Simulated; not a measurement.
**Single-point calculation, with input and output: Hf$_{2}$Pb**

- system: Hf$_{2}$Pb (3 atoms in the cell)
- method: DFT PBE, scalar-relativistic, plane waves, PAW, no spin polarisation

The structure was made by swapping elements on the sites of another compound; it need not be a known phase. It belongs to a series of runs on one base structure; here: anti-fluorite type (Fm-3m, No. 225). Figures and captions count atoms from 1; the log counts them from 0 in places.

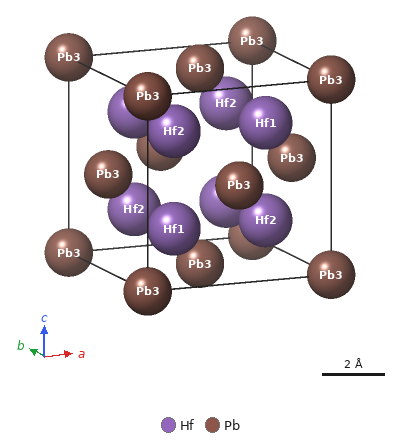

Fig. 1: The structure as given in the input (spheres-only view of the cell 4 times as large as that of the calculation, set on its symmetry axes, seen slightly off an axis; atoms are numbered from 1 in the order of the input).

**Input file**
```yaml
crystal:
  lattice:
    - [0.0, 3.247570306, 3.247570306]
    - [3.247570306, 0.0, 3.247570306]
    - [3.247570306, 3.247570306, 0.0]
  atoms:
    - { symbol: Hf, position: [0.25, 0.25, 0.25] }
    - { symbol: Hf, position: [0.75, 0.75, 0.75] }
    - { symbol: Pb, position: [0.0, 0.0, 0.0] }
basis:
  ecutwfc: 420
kpoints:
  mp_grid: { grid: [6, 6, 6] }
hamiltonian:
  xc: pbe
scf:
  occupations: { method: gaussian, width: 0.1 }
  lower_state_search: "off"
output:
  forces: true
  stress: true
  eigenvalues: true
```

Run as:
```bash
dft run input.yaml --threads 1 --pin off --max-ram 2560MiB --backend cpu --events-out ev --progress --plain --runs-dir out
```

**Output**
```
Engine: dft, aarch64-unknown-linux-gnu
Pseudopotentials: kind: paw
Pseudopotential: Hf, paw, valence charge 26, recommended cutoff 420 eV (normal), Hf.paw
Pseudopotential: Pb, paw, valence charge 14, recommended cutoff 420 eV (normal), Pb.paw
Functional definition: PBE
  parameter kappa = 0.804
  parameter beta = 0.06672455060314922
  exchange = pbe_x(kappa = kappa, mu = beta*pi^2/3)
  correlation = pbe_c(beta = beta)
Crystal: 3 atoms, lattice volume = 68.502 Å³
Basis set: ecut = 420 eV, 1363 PW (Γ), exchange–correlation on 64×64×64 points (8 copies of the dense FFT grid, shifted against one another)
Bands: 40, of which v1, the nominal top of the filled ones, is band 33 counted from 1 (32 counted from 0)
Symmetry: 48 space group operations
Space group: Fm-3m (ITA 225), of the structure as read, at distance tolerance 4.1e-5 Å
k-points: 16 of 216
Non-local potential: Hf, projectors of the file, l = 0: 3, l = 1: 2, l = 2: 2, l = 3: 3
Non-local potential: Pb, projectors of the file, l = 0: 2, l = 1: 2, l = 2: 2, l = 3: 2
PAW form: soft (Blöchl's): semilocal exchange-correlation on the pseudo side does not see the compensation charge
PAW one-centre angular grid: Hf, 590 points (default); XC on 64 Gauss nodes
PAW one-centre angular grid: Pb, 590 points (default); XC on 64 Gauss nodes
Initial density: superposition of atomic densities (neutral atoms: chi_scale 0, normalization atom), corrected by the library's trained network
Initial wavefunctions: pseudopotential atomic-orbital guess
Functional: x = pbe(κ = 0.804, μ = 0.2195149727645171), c = pbe(β = 0.06672455060314922)
SCF iter   1: F=—  HF=-43347.199030 eV  |F-HF|=—  |Δ(HF+E_count)|=         —  Δρ=4.56e-3  dr2=3.11e-2  ethr=1.77e-3  ⟨swp⟩=6.1  Hψ=2259  notcnv=0  defer=1
preconditioner: auto → none  [insulator: Δε(μ)=0.148 eV  Ē_g=17.383 eV  σ=0.100 eV  W_gap=0.62  n_scr=14 (ndim 8)  ℏωp=35.3 eV  f_vac=0.006  D(μ)=3.10/eV (n_scr^D=26)  ε∞_Penn≈5.1]
SCF iter   2: F=—  HF=-43347.187593 eV  |F-HF|=—  |Δ(HF+E_count)|=   1.14e-2  Δρ=1.53e-3  dr2=1.30e-3  ethr=4.71e-5  ⟨swp⟩=2.0  Hψ=1183  notcnv=0  defer=8
SCF iter   3: F=—  HF=-43347.187202 eV  |F-HF|=—  |Δ(HF+E_count)|=   3.91e-4  Δρ=5.42e-4  dr2=1.51e-4  ethr=1.97e-6  ⟨swp⟩=2.0  Hψ=1013  notcnv=0  defer=2
automatic band count: iteration 3 solves 39 bands in place of 40: the levels show a gap, and the empty bands left out lie too high to hold charge; the band table lists the bands solved (type scf.n_extra_bands for more)
SCF iter   4: F=—  HF=-43347.187213 eV  |F-HF|=—  |Δ(HF+E_count)|=   1.13e-5  Δρ=1.69e-4  dr2=1.17e-5  ethr=2.29e-7  ⟨swp⟩=2.0  Hψ=1146  notcnv=0  defer=2
SCF iter   5: F=—  HF=-43347.187227 eV  |F-HF|=—  |Δ(HF+E_count)|=   1.38e-5  Δρ=6.22e-5  dr2=1.02e-6  ethr=1.77e-8  ⟨swp⟩=2.1  Hψ=1118  notcnv=0  defer=2
SCF iter   6: F=-43347.187229 eV  HF=-43347.187229 eV  |F-HF|=3.78e-8  |Δ(HF+E_count)|=   2.08e-6  Δρ=1.03e-5  dr2=2.76e-8  ethr=1.52e-10  ⟨swp⟩=8.4  Hψ=3350  notcnv=0
SCF 1 converged in 6 iterations: F = -43347.187229 eV  dr2 = 2.76e-8
  greatest PAW one-centre occupation: 0.998 electrons in one spin orbital (limit 2), on the Hf atom at site 1 (counted from 0), in its partial waves of l = 3
SCF converged after 6 iterations
Free energy (F): -43347.187229 eV
Harris-Foulkes:  -43347.187229 eV  (|F-HF|=3.78e-8)
Internal energy: -43347.172343 eV  (E = F + TS)
E sigma→0 (E₀):  -43347.179786 eV
Entropy (-TS):   -0.014886 eV (-4.962 meV/atom)
Fermi energy:    17.980581 eV
--- Per-component energies (eV) ---
  E_band       = 21.308109
  E_kinetic    = 1152.600731
  E_local      = -12127.467700  (includes V_loc(G=0)·N_el)
  E_nonlocal   = -2139.166429
  E_hartree    = 5651.296073
  E_xc         = -822.699569
  E_vxc        = -668.158095  (∫ρ·V_xc dr)
  E_paw        = -24266.886287  (= ΣΔE_a)
  E_vpaw       = 2500.895759  (= ΣTr[D̂ρ^β])
  E_aug_tail   = 0.000043  (compensation charges beyond the density's cutoff)
  E_ewald      = -10794.849205
  E_smearing   = -0.014886  (= −TS)
  E_closure    = 0.000000  (closes the sum)
  Σ components = -43347.187229   (vs F -43347.187229, Δ=0.00e0)
--- Forces (eV/Å), atoms counted from 1 ---
  atom   1  Hf     0.00000000     0.00000000     0.00000000
  atom   2  Hf    -0.00000000     0.00000000     0.00000000
  atom   3  Pb    -0.00000000     0.00000000    -0.00000000
  max |Σ_I F_I| component: 4.63e-18 eV/Å
--- Stress (GPa, compression-positive) ---
       16.781979      -0.000000       0.000000
        0.000000      16.781979      -0.000000
        0.000000      -0.000000      16.781979
  P = ⅓ Tr σ = 16.7820 GPa (167.820 kbar)
--- Band table (eV; the first three rows and the last of 16) ---
  k-point 0: bands = ["-44.0686", "-44.0234", "-12.9219", "-12.9219", "-12.9219", "-12.6340", "-12.6340", "-12.6340", "0.9422", "0.9422", "0.9422", "1.0216", "1.0216", "5.8399", "5.9607", "5.9666", "5.9666", "5.9666", "5.9855", "5.9855", "5.9855", "5.9919", "5.9919", "5.9919", "5.9998", "5.9998", "5.9998", "6.9904", "14.7043", "14.7043", "14.7043", "16.7778", "16.7778", "18.9825", "22.2058", "22.2058", "22.2058", "23.7629", "23.7629"]
  k-point 1: bands = ["-44.0655", "-44.0264", "-12.9033", "-12.9033", "-12.9024", "-12.6615", "-12.6541", "-12.6541", "0.9175", "0.9356", "0.9356", "1.0258", "1.0258", "5.8694", "5.9619", "5.9683", "5.9689", "5.9689", "5.9854", "5.9864", "5.9864", "5.9891", "5.9891", "5.9903", "5.9994", "5.9997", "5.9997", "7.2431", "14.2266", "14.9021", "14.9021", "16.9618", "16.9618", "20.0817", "20.8994", "21.5907", "21.5907", "21.9427", "21.9427"]
  k-point 2: bands = ["-44.0571", "-44.0345", "-12.8547", "-12.8521", "-12.8521", "-12.7248", "-12.7084", "-12.7084", "0.8663", "0.9218", "0.9218", "1.0347", "1.0347", "5.9140", "5.9592", "5.9730", "5.9730", "5.9730", "5.9834", "5.9834", "5.9858", "5.9879", "5.9897", "5.9897", "5.9981", "5.9986", "5.9986", "7.8555", "13.5342", "15.3623", "15.3623", "17.5419", "17.5419", "19.2476", "19.7053", "20.2731", "20.2731", "20.4441", "20.4441"]
  k-point 15: bands = ["-44.0493", "-44.0420", "-12.9993", "-12.9632", "-12.8665", "-12.6968", "-12.6014", "-12.5789", "0.8408", "0.8788", "0.8997", "1.0355", "1.0484", "5.9500", "5.9532", "5.9601", "5.9623", "5.9702", "5.9706", "5.9782", "5.9807", "5.9854", "5.9930", "5.9932", "6.0108", "6.0197", "6.0239", "8.6250", "13.1779", "14.7797", "16.3031", "16.6092", "17.4763", "17.9144", "19.6022", "19.7203", "20.0531", "20.7849", "21.6080"]
```

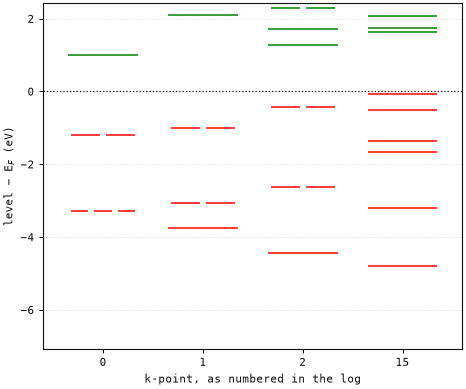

Fig. 2: Kohn–Sham levels near the Fermi level (dotted) at the few k-points that the log prints; levels within 0.02 eV of each other stand side by side. The system is metallic on the full mesh.

**Key numbers**

| quantity | value |
| --- | --- |
| outcome | converged |
| space group (tolerance 0.01 Å) | Fm-3m (225) |
| electrons treated | 66 |
| free energy | −43347.1872 eV |
| Fermi energy | 17.981 eV |
| gap on the k-point mesh | none (metallic) |
| pressure | 16.78 GPa |
| largest force (length of the vector) | under 0.001 eV/Å |
| hardware | 1 thread of Arm Neoverse V2, 112 GiB of memory available, shared host |
| wall time | 2.4 s |
| peak memory | 0.35 GiB |

Spin–orbit coupling is left out, which matters for Hf and Pb. The cell is under a pressure of 16.8 GPa at this level, so it is not at its equilibrium volume.
